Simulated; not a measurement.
# B4C: one candidate structure

Aim: relax B4C from this start, random cell without symmetry, and see where it ends.

Computed with an electronic-structure code (DFT PBE, scalar-relativistic, plane waves, PAW, unless a step's input says otherwise).

**1. The starting structure**

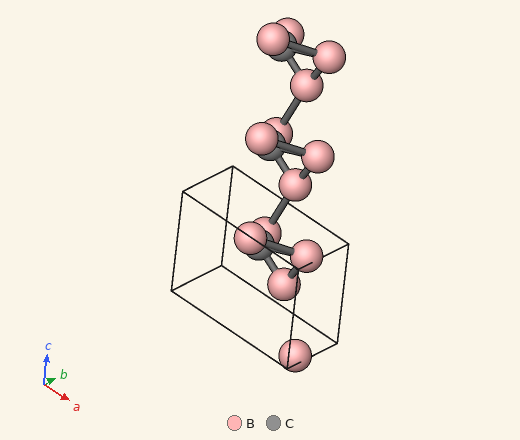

The starting structure, seen slightly off an axis (boron pink, carbon grey). 1×1×3 cells are drawn.

As a file:

```cif
data_structure
_symmetry_space_group_name_H-M 'P 1'
_symmetry_Int_Tables_number 1
_cell_length_a 3.7385
_cell_length_b 4.8621
_cell_length_c 2.7070
_cell_angle_alpha 65.995
_cell_angle_beta 119.417
_cell_angle_gamma 93.847
_cell_volume 38.61
loop_
_atom_site_label
_atom_site_type_symbol
_atom_site_fract_x
_atom_site_fract_y
_atom_site_fract_z
_atom_site_occupancy
B1 B 0.36355 0.88165 0.63890 1
B2 B 0.92446 0.33780 0.98749 1
B3 B 0.67499 0.58724 0.44416 1
B4 B 0.54544 0.10825 0.92934 1
C1 C 0.46896 0.50206 0.70379 1
```

**2. Rough relaxation on the coarse mesh**

input.yaml reads:

```yaml
crystal:
  lattice:
    - [3.7385117362, 0.0, 0.0]
    - [-0.3261931048, 4.8511492851, 0.0]
    - [-1.3295852213, 1.0143288836, 2.1286596878]
  atoms:
    - { symbol: B, position: [0.3635500986, 0.8816495303, 0.6389014809] }
    - { symbol: B, position: [0.9244596982, 0.3377977336, 0.9874894367] }
    - { symbol: B, position: [0.6749933034, 0.5872365313, 0.4441593194] }
    - { symbol: B, position: [0.5454364375, 0.1082541213, 0.9293403306] }
    - { symbol: C, position: [0.4689583428, 0.5020597525, 0.7037944725] }
basis:
  ecutwfc: 420
kpoints:
  mp_grid: { grid: [6, 4, 8] }
hamiltonian:
  xc: pbe
scf:
  occupations: { method: gaussian, width: 0.1 }
  lower_state_search: "off"
output:
  forces: true
  stress: true
  eigenvalues: true
relax:
  adjacent_minimum: "off"
  f_tol: 0.04
  max_steps: 70
  cell: { stress_tol: 0.4 }
```

Started as:

```console
$ dft run input.yaml --threads 1 --pin off --max-ram 2560MiB --backend cpu --events-out ev --progress --plain --runs-dir out
```

What it wrote:

```text
Warning: RAYON_NUM_THREADS=1 ignored (pool sized by the plan → 1); use --threads N
Engine: dft, x86_64-unknown-linux-gnu
Pseudopotentials: kind: paw
Pseudopotential: B, paw, valence charge 3, recommended cutoff 420 eV (normal), B.paw
Pseudopotential: C, paw, valence charge 4, recommended cutoff 420 eV (normal), C.paw
Functional definition: PBE
  parameter kappa = 0.804
  parameter beta = 0.06672455060314922
  exchange = pbe_x(kappa = kappa, mu = beta*pi^2/3)
  correlation = pbe_c(beta = beta)
Crystal: 5 atoms, lattice volume = 38.606 Å³
Basis set: ecut = 420 eV, 761 PW (Γ), exchange–correlation on 50×72×40 points (8 copies of the dense FFT grid, shifted against one another)
Bands: 13, of which v1, the nominal top of the filled ones, is band 8 counted from 1 (7 counted from 0)
Symmetry: 1 space group operations
Space group: P1 (ITA 1), of the structure as read, at distance tolerance 3.4e-5 Å
k-points: 100 of 192 (time reversal used)
Non-local potential: B, projectors of the file, l = 0: 2, l = 1: 2, l = 2: 1
Non-local potential: C, projectors of the file, l = 0: 2, l = 1: 2, l = 2: 1
PAW form: soft (Blöchl's): semilocal exchange-correlation on the pseudo side does not see the compensation charge
PAW one-centre angular grid: B, 110 points (default); XC on 64 Gauss nodes
PAW one-centre angular grid: C, 110 points (default); XC on 64 Gauss nodes
Initial density: superposition of atomic densities (neutral atoms: chi_scale 0, normalization atom), corrected by the library's trained network
Initial wavefunctions: pseudopotential atomic-orbital guess
Functional: x = pbe(κ = 0.804, μ = 0.2195149727645171), c = pbe(β = 0.06672455060314922)
SCF iter   1: F=—  HF=-863.705317 eV  |F-HF|=—  |Δ(HF+E_count)|=         —  Δρ=1.38e-2  dr2=8.31e-2  ethr=1.77e-3  ⟨swp⟩=6.0  Hψ=7873  notcnv=0
preconditioner: auto → none  [metal: Δε(μ)=0.041 eV  Ē_g=10.864 eV  σ=0.100 eV  W_gap=0.23  n_scr=6 (ndim 8)  ℏωp=23.9 eV  f_vac=0.000  D(μ)=1.20/eV (n_scr^D=6)  sad-step TF]
SCF iter   2: F=—  HF=-863.698915 eV  |F-HF|=—  |Δ(HF+E_count)|=   6.40e-3  Δρ=8.30e-3  dr2=3.62e-2  ethr=5.19e-4  ⟨swp⟩=1.0  Hψ=2100  notcnv=0
SCF iter   3: F=—  HF=-863.693435 eV  |F-HF|=—  |Δ(HF+E_count)|=   5.48e-3  Δρ=7.86e-4  dr2=2.63e-4  ethr=2.26e-4  ⟨swp⟩=2.2  Hψ=1935  notcnv=0
SCF iter   4: F=—  HF=-863.693470 eV  |F-HF|=—  |Δ(HF+E_count)|=   3.51e-5  Δρ=2.99e-4  dr2=6.62e-5  ethr=1.65e-6  ⟨swp⟩=2.2  Hψ=1899  notcnv=0
SCF iter   5: F=—  HF=-863.693469 eV  |F-HF|=—  |Δ(HF+E_count)|=   1.67e-6  Δρ=1.02e-4  dr2=6.31e-6  ethr=4.14e-7  ⟨swp⟩=2.4  Hψ=1789  notcnv=0  defer=9
SCF iter   6: F=—  HF=-863.693468 eV  |F-HF|=—  |Δ(HF+E_count)|=   5.58e-7  Δρ=2.63e-5  dr2=3.82e-7  ethr=3.95e-8  ⟨swp⟩=2.0  Hψ=1883  notcnv=0  defer=9
SCF iter   7: F=-863.693468 eV  HF=-863.693468 eV  |F-HF|=3.09e-9  |Δ(HF+E_count)|=   3.54e-9  Δρ=4.63e-6  dr2=8.93e-9  ethr=6.25e-10  ⟨swp⟩=7.6  Hψ=5998  notcnv=0
SCF 1 converged in 7 iterations: F = -863.693468 eV  dr2 = 8.93e-9
relax step   1: F+E_penalty+E_count = -863.69346816 eV  Δ(F+E_penalty+E_count) = +0.000e0 eV  max|allowed force component| = 1.582e1 eV/Å  Δτ_max = 0.0000 Å  P = +42.140 GPa  Ω = 38.606 Å³  (7 SCF iters, dr2 threshold 1.00e-7 eV, accepted)
[... from here on, the SCF cycles and remarks between the steps are left out ...]
relax step   2: F+E_penalty+E_count = -866.95360773 eV  Δ(F+E_penalty+E_count) = -3.260e0 eV  max|allowed force component| = 7.448e0 eV/Å  Δτ_max = 0.0910 Å  P = +10.717 GPa  Ω = 39.384 Å³  energy of the carried Pulay correction = -1.933e-3 eV  (6 SCF iters, dr2 threshold 5.00e-7 eV, accepted)
relax step   3: F+E_penalty+E_count = -868.90171058 eV  Δ(F+E_penalty+E_count) = -1.948e0 eV  max|allowed force component| = 3.422e0 eV/Å  Δτ_max = 0.0998 Å  P = -2.512 GPa  Ω = 38.680 Å³  energy of the carried Pulay correction = -1.861e-4 eV  (6 SCF iters, dr2 threshold 5.00e-7 eV, accepted)
relax step   4: F+E_penalty+E_count = -870.13358959 eV  Δ(F+E_penalty+E_count) = -1.232e0 eV  max|allowed force component| = 2.454e0 eV/Å  Δτ_max = 0.1198 Å  P = -2.110 GPa  Ω = 38.245 Å³  energy of the carried Pulay correction = +9.082e-4 eV  (6 SCF iters, dr2 threshold 5.00e-7 eV, accepted)
relax step   5: F+E_penalty+E_count = -870.99064244 eV  Δ(F+E_penalty+E_count) = -8.571e-1 eV  max|allowed force component| = 1.953e0 eV/Å  Δτ_max = 0.1035 Å  P = +5.500 GPa  Ω = 36.919 Å³  energy of the carried Pulay correction = +4.326e-3 eV  (6 SCF iters, dr2 threshold 5.00e-7 eV, accepted)
relax step   6: F+E_penalty+E_count = -871.27663808 eV  Δ(F+E_penalty+E_count) = -2.860e-1 eV  max|allowed force component| = 1.508e0 eV/Å  Δτ_max = 0.0598 Å  P = +4.041 GPa  Ω = 37.865 Å³  energy of the carried Pulay correction = +1.876e-3 eV  (6 SCF iters, dr2 threshold 5.00e-7 eV, accepted)
relax step   7: F+E_penalty+E_count = -871.54259659 eV  Δ(F+E_penalty+E_count) = -2.660e-1 eV  max|allowed force component| = 6.273e-1 eV/Å  Δτ_max = 0.0878 Å  P = +5.457 GPa  Ω = 38.554 Å³  energy of the carried Pulay correction = +1.306e-4 eV  (6 SCF iters, dr2 threshold 5.00e-7 eV, accepted)
relax step   8: F+E_penalty+E_count = -871.74542856 eV  Δ(F+E_penalty+E_count) = -2.028e-1 eV  max|allowed force component| = 5.510e-1 eV/Å  Δτ_max = 0.1188 Å  P = +2.629 GPa  Ω = 39.567 Å³  energy of the carried Pulay correction = -2.383e-3 eV  (6 SCF iters, dr2 threshold 5.00e-7 eV, accepted)
relax step   9: F+E_penalty+E_count = -871.87536694 eV  Δ(F+E_penalty+E_count) = -1.299e-1 eV  max|allowed force component| = 6.340e-1 eV/Å  Δτ_max = 0.1756 Å  P = -4.911 GPa  Ω = 40.849 Å³  energy of the carried Pulay correction = -5.471e-3 eV  (6 SCF iters, dr2 threshold 5.00e-7 eV, accepted)
relax step  10: F+E_penalty+E_count = -872.07472828 eV  Δ(F+E_penalty+E_count) = -1.994e-1 eV  max|allowed force component| = 5.314e-1 eV/Å  Δτ_max = 0.1193 Å  P = -2.666 GPa  Ω = 39.684 Å³  energy of the carried Pulay correction = -2.668e-3 eV  (7 SCF iters, dr2 threshold 5.00e-7 eV, accepted)
relax step  11: F+E_penalty+E_count = -872.19851794 eV  Δ(F+E_penalty+E_count) = -1.238e-1 eV  max|allowed force component| = 4.751e-1 eV/Å  Δτ_max = 0.1283 Å  P = -0.226 GPa  Ω = 38.577 Å³  energy of the carried Pulay correction = +7.039e-5 eV  (7 SCF iters, dr2 threshold 5.00e-7 eV, accepted)
relax step  12: F+E_penalty+E_count = -872.24454037 eV  Δ(F+E_penalty+E_count) = -4.602e-2 eV  max|allowed force component| = 6.730e-1 eV/Å  Δτ_max = 0.0993 Å  P = +3.135 GPa  Ω = 38.084 Å³  energy of the carried Pulay correction = +1.319e-3 eV  (7 SCF iters, dr2 threshold 5.00e-7 eV, accepted)
relax step  13: F+E_penalty+E_count = -872.23314864 eV  Δ(F+E_penalty+E_count) = +1.139e-2 eV  max|allowed force component| = 9.389e-1 eV/Å  Δτ_max = 0.0490 Å  P = -1.906 GPa  Ω = 38.737 Å³  energy of the carried Pulay correction = -3.284e-4 eV  (7 SCF iters, dr2 threshold 5.00e-7 eV, rejected (line search))
relax step  14: F+E_penalty+E_count = -872.26076986 eV  Δ(F+E_penalty+E_count) = -1.623e-2 eV  max|allowed force component| = 1.104e-1 eV/Å  Δτ_max = 0.0165 Å  P = +0.404 GPa  Ω = 38.412 Å³  energy of the carried Pulay correction = +4.880e-4 eV  (8 SCF iters, accepted)
relax step  15: F+E_penalty+E_count = -872.26624188 eV  Δ(F+E_penalty+E_count) = -5.472e-3 eV  max|allowed force component| = 1.379e-1 eV/Å  Δτ_max = 0.1000 Å  P = +0.087 GPa  Ω = 38.399 Å³  energy of the carried Pulay correction = +5.200e-4 eV  (7 SCF iters, dr2 threshold 5.00e-7 eV, accepted)
relax step  16: F+E_penalty+E_count = -872.27383385 eV  Δ(F+E_penalty+E_count) = -7.592e-3 eV  max|allowed force component| = 4.440e-2 eV/Å  Δτ_max = 0.0911 Å  P = +0.233 GPa  Ω = 38.445 Å³  energy of the carried Pulay correction = +4.045e-4 eV  (7 SCF iters, dr2 threshold 5.00e-7 eV, accepted)
relax step  17: F+E_penalty+E_count = -872.27484333 eV  Δ(F+E_penalty+E_count) = -1.009e-3 eV  max|allowed force component| = 4.837e-2 eV/Å  Δτ_max = 0.0333 Å  P = -0.128 GPa  Ω = 38.579 Å³  energy of the carried Pulay correction = +6.670e-5 eV  (6 SCF iters, dr2 threshold 5.00e-7 eV, accepted)
relax step  18: F+E_penalty+E_count = -872.27469386 eV  Δ(F+E_penalty+E_count) = +1.495e-4 eV  max|allowed force component| = 4.517e-2 eV/Å  Δτ_max = 0.0053 Å  P = -0.199 GPa  Ω = 38.599 Å³  energy of the carried Pulay correction = +1.636e-5 eV  (4 SCF iters, dr2 threshold 4.54e-7 eV, rejected (line search))
relax step  19: F+E_penalty+E_count = -872.27515874 eV  Δ(F+E_penalty+E_count) = -3.154e-4 eV  max|allowed force component| = 1.552e-2 eV/Å  Δτ_max = 0.0026 Å  P = +0.056 GPa  Ω = 38.547 Å³  energy of the carried Pulay correction = +1.463e-4 eV  (6 SCF iters, accepted)
relax step  20: F+E_penalty+E_count = -872.36964827 eV  Δ(F+E_penalty+E_count) = -9.449e-2 eV  max|allowed force component| = 2.317e-2 eV/Å  Δτ_max = 0.0000 Å  P = +1.910 GPa  Ω = 38.547 Å³  stress off target by 4.54e0 GPa  SCF on the basis re-selected at this cell (its energy is not comparable with the rows above)  (7 SCF iters)
relax step  21: F+E_penalty+E_count = -872.36864179 eV  Δ(F+E_penalty+E_count) = +1.006e-3 eV  max|allowed force component| = 2.581e-1 eV/Å  Δτ_max = 0.0189 Å  P = -0.283 GPa  Ω = 38.902 Å³  energy of the carried Pulay correction = -9.704e-4 eV  (6 SCF iters, dr2 threshold 5.00e-7 eV, rejected (line search))
relax step  22: F+E_penalty+E_count = -872.37344993 eV  Δ(F+E_penalty+E_count) = -3.802e-3 eV  max|allowed force component| = 7.699e-2 eV/Å  Δτ_max = 0.0032 Å  P = +0.693 GPa  Ω = 38.764 Å³  energy of the carried Pulay correction = -5.861e-4 eV  (8 SCF iters, accepted)
relax step  23: F+E_penalty+E_count = -872.37654151 eV  Δ(F+E_penalty+E_count) = -3.092e-3 eV  max|allowed force component| = 2.112e-2 eV/Å  Δτ_max = 0.0251 Å  P = +0.050 GPa  Ω = 38.864 Å³  energy of the carried Pulay correction = -8.911e-4 eV  (6 SCF iters, dr2 threshold 5.00e-7 eV, accepted)
relax step  24: F+E_penalty+E_count = -872.37761891 eV  Δ(F+E_penalty+E_count) = -1.077e-3 eV  max|allowed force component| = 2.119e-2 eV/Å  Δτ_max = 0.0000 Å  P = +0.089 GPa  Ω = 38.864 Å³  stress off target by 2.85e-1 GPa  SCF on the basis re-selected at this cell (its energy is not comparable with the rows above)  (4 SCF iters)
basis re-selected at this cell: Δ(F+E_penalty+E_count) = -1.077e-3 eV, ΔP = +0.039 GPa vs the last step (what re-selecting the basis moved, of the pressure what is left beyond the Pulay correction that the steps carried, after the strain that the cell walked since its last selection, with what the two solves' SCF thresholds leave and, on support functions, any second-order correction that the steps lacked; it is no measure of the basis error at this ecutwfc). This SCF's stress stands 2.85e-1 GPa from its target on what of the cell is left free (relax.cell.stress_tol is 4.00e-1 GPa) and its largest allowed force component is 2.12e-2 eV/Å (relax.f_tol is 4.00e-2 eV/Å): within both
SCF converged after 4 iterations
Free energy (F): -872.377619 eV
Harris-Foulkes:  -872.377619 eV  (|F-HF|=6.05e-11)
Internal energy: -872.375572 eV  (E = F + TS)
E sigma→0 (E₀):  -872.376596 eV
Entropy (-TS):   -0.002047 eV (-0.409 meV/atom)
Fermi energy:    8.993039 eV
--- Per-component energies (eV) ---
  E_band       = 19.378379
  E_kinetic    = 290.393734
  E_local      = -279.063482  (includes V_loc(G=0)·N_el)
  E_nonlocal   = 71.629454
  E_hartree    = 83.271174
  E_xc         = -177.121841
  E_vxc        = -212.803820  (∫ρ·V_xc dr)
  E_paw        = -413.612717  (= ΣΔE_a)
  E_vpaw       = -17.319787  (= ΣTr[D̂ρ^β])
  E_aug_tail   = -0.000004  (compensation charges beyond the density's cutoff)
  E_ewald      = -447.871891
  E_smearing   = -0.002047  (= −TS)
  E_closure    = -0.000000  (closes the sum)
  Σ components = -872.377619   (vs F -872.377619, Δ=0.00e0)
--- Forces (eV/Å), atoms counted from 1 ---
  atom   1  B      0.01317438    -0.01210565     0.01978484
  atom   2  B     -0.01164497     0.01975871    -0.01025703
  atom   3  B     -0.02119456    -0.00843353    -0.01225626
  atom   4  B      0.01505423     0.00194432     0.01464564
  atom   5  C      0.00460269    -0.00117754    -0.01191629
  max |Σ_I F_I| component: 1.37e-5 eV/Å
--- Stress (GPa, compression-positive) ---
       -0.099035      -0.145283      -0.089435
       -0.145290       0.108863      -0.063463
       -0.089435      -0.063467       0.257174
  P = ⅓ Tr σ = 0.0890 GPa (0.890 kbar)
--- Band table (eV; the first three rows and the last of 100) ---
  k-point 0: bands = ["-8.6925", "-2.3346", "0.1153", "1.2605", "3.8598", "4.2022", "4.7789", "7.9497", "9.7225", "13.3554", "14.1972", "15.9105", "16.8801"]
  k-point 1: bands = ["-8.4205", "-2.6093", "0.7277", "1.2152", "2.9375", "4.3390", "5.0416", "6.5315", "10.4322", "12.4179", "14.7430", "16.1280", "16.8611"]
  k-point 2: bands = ["-7.6513", "-2.8696", "0.9137", "1.1930", "2.0677", "3.7333", "4.4854", "6.3705", "10.5702", "11.5024", "15.7591", "16.0109", "17.7650"]
  k-point 99: bands = ["-6.0023", "-2.1728", "-1.1874", "-0.8130", "1.9865", "2.5039", "5.4814", "8.6799", "9.5388", "12.4219", "14.3757", "15.1343", "15.5324"]
--- Relaxed structure (22 steps of the walk, 19 accepted, 2 SCFs on fresh bases) ---
  F+E_penalty+E_count = -872.37761891 eV   max|allowed force component| = 2.119e-2 eV/Å   (the final SCF, on the basis selected at the relaxed cell)
  cell:  # Å, volume = 38.8644 Å³
    - [4.118241684490622, 0.7054121242212522, 0.16374303654347705]
    - [0.55602807411511, 4.165130832059947, 0.4337969226615532]
    - [-1.18000972024153, 0.8294984442018839, 2.3762048495320536]
  atoms:
    - { symbol: B, position: [0.3885382770828368, 0.8972010122142791, 0.5276328598389283] }
    - { symbol: B, position: [1.013653055346681, 0.2671411719476497, 1.1564948321456163] }
    - { symbol: B, position: [0.710700568999148, 0.5718888694955988, 0.3565554941884928] }
    - { symbol: B, position: [0.30743134515667286, 0.22764485415463928, 0.8243093028400551] }
    - { symbol: C, position: [0.5570746339146617, 0.4531217611878319, 0.8386925510869085] }
```

It took 5.8 min on 1 thread of Intel Xeon at 2.50GHz (Skylake/Cascade Lake), shared host; peak memory 0.39 GiB.

Step by step:

```
step  E - E(step 1) (eV/cell)  largest force component (eV/Å)  pressure (GPa)  volume (Å³)
   1                   0.0000                         15.8215           42.14        38.61
   2                  -3.2601                          7.4484           10.72        39.38
   3                  -5.2082                          3.4225           -2.51        38.68
   4                  -6.4401                          2.4542           -2.11        38.25
   5                  -7.2972                          1.9532            5.50        36.92
   6                  -7.5832                          1.5083            4.04        37.87
   7                  -7.8491                          0.6273            5.46        38.55
   8                  -8.0520                          0.5510            2.63        39.57
   9                  -8.1819                          0.6340           -4.91        40.85
  10                  -8.3813                          0.5314           -2.67        39.68
  11                  -8.5050                          0.4751           -0.23        38.58
  12                  -8.5511                          0.6730            3.13        38.08
  13                  -8.5397                          0.9389           -1.91        38.74
  14                  -8.5673                          0.1104            0.40        38.41
  15                  -8.5728                          0.1379            0.09        38.40
  16                  -8.5804                          0.0444            0.23        38.44
  17                  -8.5814                          0.0484           -0.13        38.58
  18                  -8.5812                          0.0452           -0.20        38.60
  19                  -8.5817                          0.0155            0.06        38.55
  20                  -8.6762                          0.0232            1.91        38.55
  21                  -8.6752                          0.2581           -0.28        38.90
  22                  -8.6800                          0.0770            0.69        38.76
  23                  -8.6831                          0.0211            0.05        38.86
  24                  -8.6842                          0.0212            0.09        38.86
```

Step 1 is the start. Steps 20, 24 each repeat the geometry before them on a plane-wave basis chosen anew, so the energy can jump there without any move. Steps 13, 18, 21 were tried and not accepted.

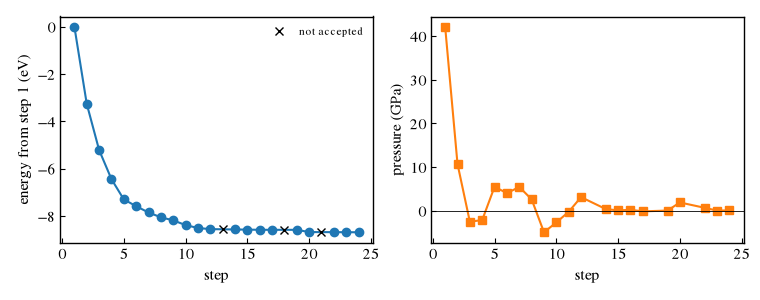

Energy and pressure along the relaxation.

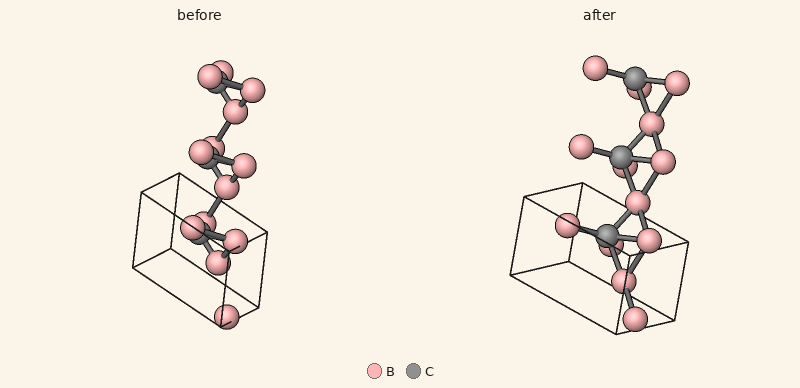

The structure before (left) and after (right) the relaxation, drawn at the same scale.

|  | before | after | change |
| --- | --- | --- | --- |
| a (Å) | 3.739 | 4.181 | +11.8 % |
| b (Å) | 4.862 | 4.224 | -13.1 % |
| c (Å) | 2.707 | 2.780 | +2.7 % |
| α (°) | 66.00 | 70.97 | +7.5 % |
| β (°) | 119.42 | 109.53 | -8.3 % |
| γ (°) | 93.85 | 72.54 | -22.7 % |
| volume (Å³/atom) | 7.72 | 7.77 | +0.7 % |
| shortest distance (Å) | 1.229 | 1.537 | +25.0 % |
| space group (0.01 Å) | P1 | P1 | same |

(Part 1 of 3 ends here.)
